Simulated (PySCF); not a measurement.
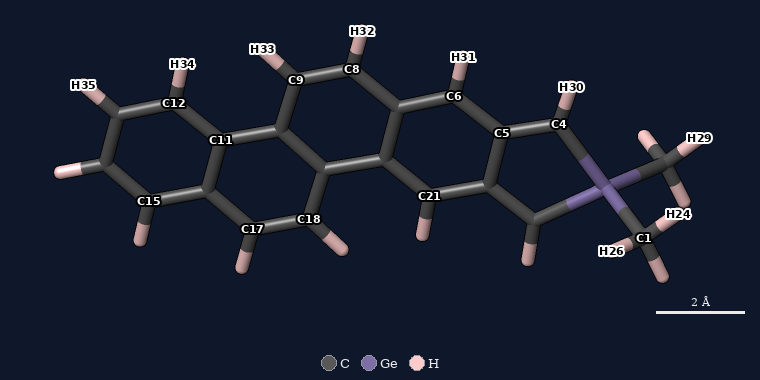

Figure 1. The input geometry (stick view, seen at a tilt; atoms are numbered from 1 in the order of the input). Sticks mark near contacts. Bond lengths as drawn: C–C 1.35 to 1.47 Å, C–Ge 1.96 to 1.99 Å and C–H 1.08 to 1.09 Å.

## NMR shielding calculation, with input and output: C22H18Ge

System: C22H18Ge, SMILES [CH3][Ge]1([CH3])[CH]=c2cc3ccc4c5ccccc5ccc4c3cc2=[CH]1.
Method: GIAO KT3/pcSseg-1 NMR shielding, non-relativistic, gas phase (PySCF 2.14.0).

The geometry comes from this level: GFN2-xTB. Figures and captions count atoms from 1; the log counts them from 0 in places.

**Input file**
```
{"job": {"kind": "nmr", "basis": "pcSseg-1", "pop": false, "xc": "KT3"}, "charge": 0, "multiplicity": 1}
C     -6.153154     0.054555    -1.430099
Ge    -4.894523    -0.734251    -0.106980
C     -5.816067    -2.120605     0.981584
C     -3.895796     0.582676     0.941056
C     -2.574583     0.465591     0.651942
C     -1.529346     1.250212     1.214782
C     -0.218245     1.071799     0.871542
C      0.803020     1.879936     1.459416
C      2.102078     1.726199     1.140251
C      2.541442     0.743987     0.191970
C      3.929992     0.600680    -0.130585
C      4.947181     1.392030     0.442130
C      6.263041     1.221284     0.104426
C      6.641549     0.248207    -0.828130
C      5.684304    -0.538414    -1.405221
C      4.324277    -0.382962    -1.074473
C      3.336888    -1.196278    -1.670413
C      2.022187    -1.048795    -1.353755
C      1.587194    -0.081002    -0.419546
C      0.174231     0.060237    -0.095658
C     -0.805243    -0.710671    -0.654470
C     -2.187720    -0.562796    -0.329564
C     -3.184875    -1.310310    -0.865968
H     -6.991198     0.518053    -0.919097
H     -6.534694    -0.717430    -2.090944
H     -5.649025     0.807216    -2.027150
H     -5.127937    -2.555655     1.698614
H     -6.196649    -2.909248     0.340271
H     -6.649217    -1.680467     1.520336
H     -4.251509     1.312676     1.648662
H     -1.793163     2.010535     1.937924
H      0.497387     2.628165     2.177436
H      2.830899     2.362988     1.614118
H      4.702572     2.153983     1.164951
H      7.020529     1.842577     0.560597
H      7.684046     0.126127    -1.084374
H      5.955306    -1.295726    -2.127815
H      3.646288    -1.943389    -2.387690
H      1.302522    -1.691825    -1.833796
H     -0.577340    -1.478576    -1.377813
H     -2.976720    -2.079817    -1.590444
```

The first line tells a small driver script what to run in PySCF; the rest is the geometry in Å.

Machine: 2 CPU threads, shared host.

Run as:
```bash
OMP_NUM_THREADS=2 python <driver script> task.json out
```

**The program's output**
```
start: PBE on a coarse grid of 151516 points
cycle   1  E = -2924.1402893415  dE =  2.919e+00  |g| = 1.412e+00  |ddm| = 7.870e+00
cycle   2  E = -2923.8202723163  dE =  3.200e-01  |g| = 1.892e+00  |ddm| = 3.249e+00
cycle   3  E = -2924.4342735601  dE = -6.140e-01  |g| = 3.004e-01  |ddm| = 2.121e+00
cycle   4  E = -2924.4367806314  dE = -2.507e-03  |g| = 2.708e-01  |ddm| = 6.759e-01
cycle   5  E = -2924.4508675111  dE = -1.409e-02  |g| = 1.712e-01  |ddm| = 5.213e-01
cycle   6  E = -2924.4601711905  dE = -9.304e-03  |g| = 6.049e-02  |ddm| = 3.018e-01
cycle   7  E = -2924.4613224452  dE = -1.151e-03  |g| = 1.370e-02  |ddm| = 8.762e-02
cycle   8  E = -2924.4613556616  dE = -3.322e-05  |g| = 7.058e-03  |ddm| = 2.123e-02
final grid: 319495 points
cycle   9  E = -2947.9950139239  dE = -4.950e-02  |g| = 4.722e-01  |ddm| = 1.642e+00
cycle  10  E = -2947.9837218158  dE =  1.129e-02  |g| = 5.978e-01  |ddm| = 5.232e-01
cycle  11  E = -2948.0085374620  dE = -2.482e-02  |g| = 4.737e-02  |ddm| = 3.409e-01
cycle  12  E = -2948.0087576808  dE = -2.202e-04  |g| = 3.457e-02  |ddm| = 1.050e-01
cycle  13  E = -2948.0089719369  dE = -2.143e-04  |g| = 2.272e-02  |ddm| = 7.387e-02
cycle  14  E = -2948.0091433104  dE = -1.714e-04  |g| = 8.298e-03  |ddm| = 4.083e-02
cycle  15  E = -2948.0091673432  dE = -2.403e-05  |g| = 1.112e-03  |ddm| = 1.169e-02
cycle  16  E = -2948.0091634417  dE =  3.901e-06  |g| = 5.273e-04  |ddm| = 2.058e-03
cycle  17  E = -2948.0091678215  dE = -4.380e-06  |g| = 1.848e-04  |ddm| = 8.657e-04
cycle  18  E = -2948.0091664488  dE =  1.373e-06  |g| = 9.851e-05  |ddm| = 4.174e-04
converged SCF energy = -2948.0091664488

GIAO shielding tensors (ppm)
atom      isotropic    diamagn.    paramagn.     s11        s22        s33       span
  0 C      187.588     249.856     -62.268    179.930    181.258    201.576     21.645
  1 Ge    1382.434    2764.895   -1382.461   1346.172   1388.166   1412.964     66.793
  2 C      187.607     249.989     -62.382    179.934    181.270    201.617     21.683
  3 C       54.719     252.577    -197.857    -22.254     37.074    149.338    171.592
  4 C       36.473     257.536    -221.063    -57.573     34.940    132.051    189.624
  5 C       60.331     248.919    -188.588     -8.607     62.339    127.261    135.868
  6 C       54.821     256.842    -202.021    -20.074     29.166    155.371    175.446
  7 C       59.390     251.042    -191.653    -28.392     63.355    143.207    171.598
  8 C       67.260     255.412    -188.151    -24.846     65.002    161.624    186.469
  9 C       62.195     253.210    -191.015     -3.551     21.286    168.849    172.400
 10 C       63.158     241.009    -177.851     -4.521     10.604    183.390    187.911
 11 C       69.039     242.251    -173.212    -26.326     56.786    176.658    202.985
 12 C       64.359     246.526    -182.167    -33.944     56.525    170.497    204.442
 13 C       64.849     252.436    -187.587    -32.820     55.648    171.718    204.538
 14 C       62.136     234.916    -172.781    -28.618     57.928    157.097    185.715
 15 C       59.183     255.447    -196.264     -6.789     -2.388    186.727    193.516
 16 C       62.671     252.098    -189.427    -26.422     61.041    153.393    179.815
 17 C       70.551     253.322    -182.771    -24.736     60.005    176.383    201.119
 18 C       61.573     247.707    -186.134     -8.712     23.123    170.308    179.021
 19 C       57.333     250.448    -193.115    -19.039     41.854    149.184    168.223
 20 C       65.065     256.565    -191.501     -8.359     60.718    142.835    151.194
 21 C       35.498     257.745    -222.247    -57.240     33.411    130.324    187.564
 22 C       52.679     250.241    -197.562    -25.638     36.285    147.391    173.028
 23 H       31.132      24.503       6.629     26.285     28.218     38.893     12.608
 24 H       31.135      26.273       4.862     26.316     28.258     38.830     12.515
 25 H       31.622      34.281      -2.659     25.657     29.100     40.110     14.453
 26 H       31.624      34.646      -3.022     25.658     29.101     40.112     14.454
 27 H       31.137      26.383       4.754     26.318     28.260     38.832     12.513
 28 H       31.132      24.633       6.500     26.285     28.216     38.896     12.611
 29 H       26.043      36.344     -10.301     23.510     25.414     29.205      5.695
 30 H       26.160      38.183     -12.023     23.992     24.488     30.000      6.009
 31 H       25.865      35.135      -9.269     23.974     24.884     28.737      4.763
 32 H       24.917      37.395     -12.478     20.533     24.419     29.797      9.264
 33 H       23.908      36.591     -12.684     18.248     23.870     29.605     11.356
 34 H       24.377      26.556      -2.179     20.362     25.372     27.397      7.035
 35 H       24.409      24.525      -0.115     20.643     25.635     26.951      6.307
 36 H       24.274      30.355      -6.080     19.947     24.609     28.267      8.319
 37 H       24.435      35.754     -11.319     19.967     24.921     28.418      8.451
 38 H       24.273      39.446     -15.173     18.877     24.067     29.874     10.997
 39 H       25.287      41.676     -16.388     21.536     23.204     31.122      9.586
 40 H       25.934      37.259     -11.325     23.125     25.189     29.489      6.364
```

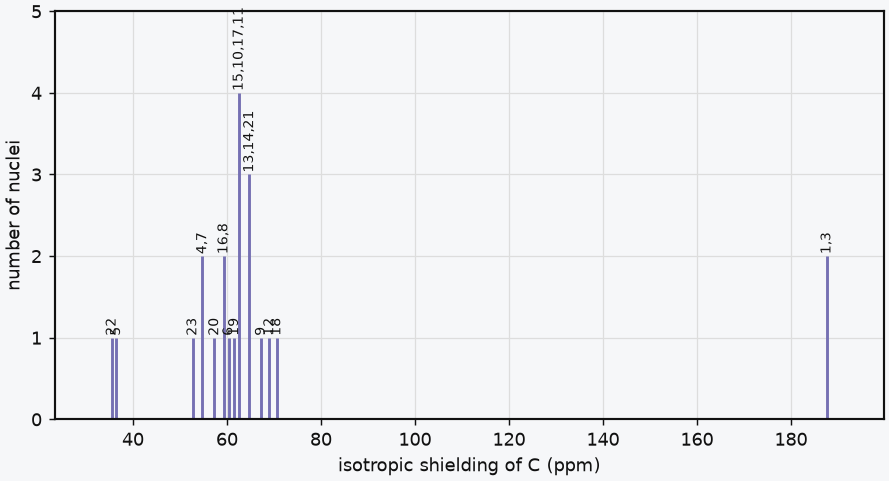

Figure 2. Isotropic shieldings of the carbon nuclei in this fixed geometry, labelled by atom number; shielding grows to the right, so chemical shift grows to the left. The least shielded is C22 (35.5 ppm), the most shielded C3 (187.6 ppm).

**Results in brief**

| quantity | value |
| --- | --- |
| outcome | converged |
| total energy | −2948.009166 hartree |
| HOMO | −4.29 eV |
| LUMO | −3.33 eV |
| dipole moment | 0.76 D |
| isotropic shielding, C | 35.5 to 187.6 ppm |
| isotropic shielding, Ge | 1382.4 ppm |
| isotropic shielding, H | 23.9 to 31.6 ppm |
| wall time | 89 s (CPU time 2.8 min) |
| peak memory | 1.4 GiB |

**Notes**

Spin–orbit coupling is left out, which matters for the heavy atoms.

Hardware: 2 threads of Intel Xeon at 2.5 GHz. The machine was shared with other jobs.
